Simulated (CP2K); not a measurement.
# C12H8O (dibenzofuran): PM6

Aim: the energy difference between two shapes of C12H8O (dibenzofuran) at PM6, from 2 runs. 

The results are computed with CP2K 2026.2.

2 further runs of the same task are left out: 1 that didn't finish, 1 set aside as unsound or not needed.

## (1) The structure to begin with

C12H8O: 21 atoms, total charge 0, spin state singlet. As SMILES, `c1ccc2c(c1)oc1ccccc12`. The shape is that of a GFN2-xTB optimisation.

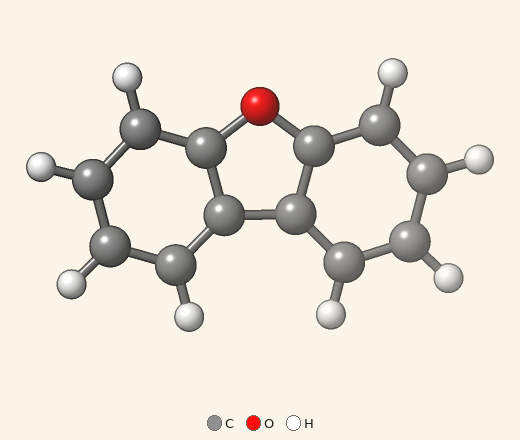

Viewed from a chosen angle; carbon grey, oxygen red, hydrogen white.

## (2) The energy at PM6

Contents of molecule.pdb:

```
HETATM    1 C    MOL A   1      -2.983  -1.432  -0.768  1.00  0.00           C
HETATM    2 C    MOL A   1      -2.011  -2.397  -0.519  1.00  0.00           C
HETATM    3 C    MOL A   1      -0.718  -2.041  -0.186  1.00  0.00           C
HETATM    4 C    MOL A   1      -0.407  -0.690  -0.105  1.00  0.00           C
HETATM    5 C    MOL A   1      -1.401   0.275  -0.360  1.00  0.00           C
HETATM    6 C    MOL A   1      -2.696  -0.080  -0.693  1.00  0.00           C
HETATM    7 O    MOL A   1      -0.917   1.541  -0.235  1.00  0.00           O
HETATM    8 C    MOL A   1       0.396   1.414   0.103  1.00  0.00           C
HETATM    9 C    MOL A   1       1.288   2.446   0.333  1.00  0.00           C
HETATM   10 C    MOL A   1       2.586   2.099   0.667  1.00  0.00           C
HETATM   11 C    MOL A   1       2.980   0.768   0.767  1.00  0.00           C
HETATM   12 C    MOL A   1       2.088  -0.262   0.537  1.00  0.00           C
HETATM   13 C    MOL A   1       0.781   0.062   0.201  1.00  0.00           C
HETATM   14 H    MOL A   1      -3.984  -1.745  -1.025  1.00  0.00           H
HETATM   15 H    MOL A   1      -2.276  -3.441  -0.587  1.00  0.00           H
HETATM   16 H    MOL A   1       0.035  -2.790   0.007  1.00  0.00           H
HETATM   17 H    MOL A   1      -3.444   0.672  -0.885  1.00  0.00           H
HETATM   18 H    MOL A   1       0.977   3.475   0.254  1.00  0.00           H
HETATM   19 H    MOL A   1       3.308   2.880   0.853  1.00  0.00           H
HETATM   20 H    MOL A   1       4.002   0.539   1.029  1.00  0.00           H
HETATM   21 H    MOL A   1       2.395  -1.293   0.615  1.00  0.00           H
END
```

Contents of molecule.inp:

```
&GLOBAL
 PROJECT molecule
 RUN_TYPE ENERGY
 PRINT_LEVEL MEDIUM
&END GLOBAL
&FORCE_EVAL
 METHOD Quickstep
 &DFT
  # Quickstep
  &QS
   METHOD PM6
   EPS_DEFAULT 1.0E-10
   &SE
    &COULOMB
     CUTOFF [angstrom] 50
     RC_RANGE [angstrom] 0
    &END COULOMB
    &EXCHANGE
     CUTOFF [angstrom] 50
     RC_RANGE [angstrom] 0
    &END EXCHANGE
   &END SE
  &END QS
  &POISSON
   PERIODIC NONE
   POISSON_SOLVER ANALYTIC
  &END POISSON
  &SCF
   SCF_GUESS ATOMIC
   EPS_SCF 1.0E-07
   MAX_SCF 100
   ADDED_MOS 2
   &DIAGONALIZATION
    ALGORITHM STANDARD
   &END DIAGONALIZATION
   &MIXING
    METHOD DIRECT_P_MIXING
    ALPHA 0.4
   &END MIXING
  &END SCF
  &PRINT
   &MOMENTS
    PERIODIC F
    REFERENCE COM
    MAX_MOMENT 1
   &END MOMENTS
   &MO ON
    ENERGIES T
    OCCUPATION_NUMBERS T
    NDIGITS 6
    &EACH
     QS_SCF 0
    &END EACH
    ADD_LAST NUMERIC
   &END MO
   &HIRSHFELD OFF
   &END HIRSHFELD
  &END PRINT
 &END DFT
 # atoms, cell and kinds
 &SUBSYS
  # vacuum box
  &CELL
   ABC 20 18.9 14.1
   PERIODIC NONE
  &END CELL
  &TOPOLOGY
   COORD_FILE_NAME molecule.pdb
   COORD_FILE_FORMAT PDB
   CONN_FILE_FORMAT OFF
   &CENTER_COORDINATES
   &END CENTER_COORDINATES
  &END TOPOLOGY
 &END SUBSYS
&END FORCE_EVAL
```

Launch:

```bash
$ OMP_NUM_THREADS=1 cp2k.psmp -i molecule.inp -o molecule.out
```

The program printed:

```text
CP2K| version string:                                       CP2K version 2026.2
[...]
 GLOBAL| Method name                                                        CP2K
[...]
 GLOBAL| Run type                                                         ENERGY
[...]
                             - Atoms:                                         21
[...]
                             - Spherical basis functions:                     60
[...]
 Number of electrons:                                                         62
[...]
     1 P_Mix/Diag. 0.40E+00    0.0     0.75446817       -50.3079857200 -5.03E+01
[...]
    26 DIIS/Diag.  0.83E-07    0.0     0.00000004       -68.6442908360 -3.41E-13
  *** SCF run converged in    26 steps ***
  Core-core repulsion energy [eV]:                           8539.62191552389959
  Core Hamiltonian energy [eV]:                             -2995.40888788391931
  Two-electron integral energy [eV]:                       -14824.23835027739187
  Electronic energy [eV]:                                  -10407.52806302261524
  Total energy [eV]:                                        -1867.90614749871634
  Atomic reference energy [eV]:                              1869.10530975640268
  Heat of formation [kcal/mol]:                                27.65334079255290
[...]
 SE_DIPOLE| Moment [Debye]         -0.49788389       0.83611588      -0.12838388
 SE_DIPOLE| Derivative [a.u.]       0.00000000       0.00000000       0.00000000
 ENERGY| Total FORCE_EVAL ( QS ) energy [hartree]            -68.644290835971731
[...]
```

Wall time 0.26 s (1 thread of Arm Neoverse V2, shared host).

## (3) The distorted shape at the same level

molecule.pdb: that of step 2 with these lines changed.

```diff
@@ -7,3 +7,3 @@
 HETATM    7 O    MOL A   1      -0.917   1.541  -0.235  1.00  0.00           O
-HETATM    8 C    MOL A   1       0.396   1.414   0.103  1.00  0.00           C
+HETATM    8 C    MOL A   1       0.165   2.226   0.044  1.00  0.00           C
 HETATM    9 C    MOL A   1       1.288   2.446   0.333  1.00  0.00           C
```

Contents of calc.inp:

```
&FORCE_EVAL
 METHOD QUICKSTEP
 &DFT
  ! Quickstep
  &QS
   METHOD PM6
   EPS_DEFAULT 1.0E-10
   &SE
    &COULOMB
     CUTOFF [angstrom] 50
     RC_RANGE [angstrom] 0
    &END COULOMB
    &EXCHANGE
     CUTOFF [angstrom] 50
     RC_RANGE [angstrom] 0
    &END EXCHANGE
   &END SE
  &END QS
  ! isolated system
  &POISSON
   PERIODIC NONE
   POISSON_SOLVER ANALYTIC
  &END POISSON
  ! SCF settings
  &SCF
   SCF_GUESS ATOMIC
   EPS_SCF 1.0E-07
   MAX_SCF 100
   ADDED_MOS 2
   &DIAGONALIZATION
    ALGORITHM STANDARD
   &END DIAGONALIZATION
   &MIXING
    METHOD DIRECT_P_MIXING
    ALPHA 0.4
   &END MIXING
  &END SCF
  ! extra output
  &PRINT
   &MOMENTS
    PERIODIC F
    REFERENCE COM
    MAX_MOMENT 1
   &END MOMENTS
   &MO ON
    ENERGIES T
    OCCUPATION_NUMBERS T
    NDIGITS 6
    &EACH
     QS_SCF 0
    &END EACH
    ADD_LAST NUMERIC
   &END MO
   &HIRSHFELD OFF
   &END HIRSHFELD
  &END PRINT
 &END DFT
 &SUBSYS
  &CELL
   ABC 20 18.9 14.1
   PERIODIC NONE
  &END CELL
  &TOPOLOGY
   COORD_FILE_NAME molecule.pdb
   COORD_FILE_FORMAT PDB
   CONN_FILE_FORMAT OFF
   &CENTER_COORDINATES
   &END CENTER_COORDINATES
  &END TOPOLOGY
 &END SUBSYS
&END FORCE_EVAL

&GLOBAL
 PROJECT_NAME calc
 RUN_TYPE ENERGY
 PRINT_LEVEL MEDIUM
&END GLOBAL
```

Launch:

```bash
$ OMP_NUM_THREADS=1 cp2k.psmp -i calc.inp -o calc.out
```

The program printed:

```text
CP2K| version string:                                       CP2K version 2026.2
[...]
 GLOBAL| Method name                                                        CP2K
[...]
 GLOBAL| Run type                                                         ENERGY
[...]
                             - Atoms:                                         21
[...]
                             - Spherical basis functions:                     60
[...]
 Number of electrons:                                                         62
[...]
     1 P_Mix/Diag. 0.40E+00    0.0     0.76296107       -50.2477527736 -5.02E+01
[...]
    64 DIIS/Diag.  0.61E-07    0.0     0.00000010       -68.3264827971 -5.68E-14
  *** SCF run converged in    64 steps ***
  Core-core repulsion energy [eV]:                           8433.99991742411476
  Core Hamiltonian energy [eV]:                             -2995.00199280526613
  Two-electron integral energy [eV]:                       -14596.51215115774903
  Electronic energy [eV]:                                  -10293.25806838414064
  Total energy [eV]:                                        -1859.25815096002543
  Atomic reference energy [eV]:                              1869.10530975640268
  Heat of formation [kcal/mol]:                               227.08089442374072
[...]
 SE_DIPOLE| Moment [Debye]          0.28993916       1.05013895       0.07409552
 SE_DIPOLE| Derivative [a.u.]       0.00000000       0.00000000       0.00000000
 ENERGY| Total FORCE_EVAL ( QS ) energy [hartree]            -68.326482797090705
[...]
```

Wall time 0.34 s (1 thread of Arm Neoverse V2, shared host).

## (4) Results

At PM6:

| quantity | value |
| --- | --- |
| first shape: total energy | -68.64429 Eh |
| first shape: dipole moment | 0.98 D |
| first shape: HOMO energy | -9.06 eV |
| first shape: LUMO energy | -0.54 eV |
| first shape: HOMO–LUMO gap | 8.52 eV |
| first shape: heat of formation | 27.7 kcal/mol |
| distorted shape: total energy | -68.32648 Eh |
| distorted shape: dipole moment | 1.09 D |
| distorted shape: HOMO energy | -8.11 eV |
| distorted shape: LUMO energy | -1.74 eV |
| distorted shape: HOMO–LUMO gap | 6.37 eV |
| distorted shape: heat of formation | 227.1 kcal/mol |
| energy change with the atoms displaced | 8.648 eV |

What this shows: With the atoms displaced the energy rises by 8.65 eV (834 kJ/mol). The first shape isn't relaxed at this level, so the change isn't measured from a minimum.
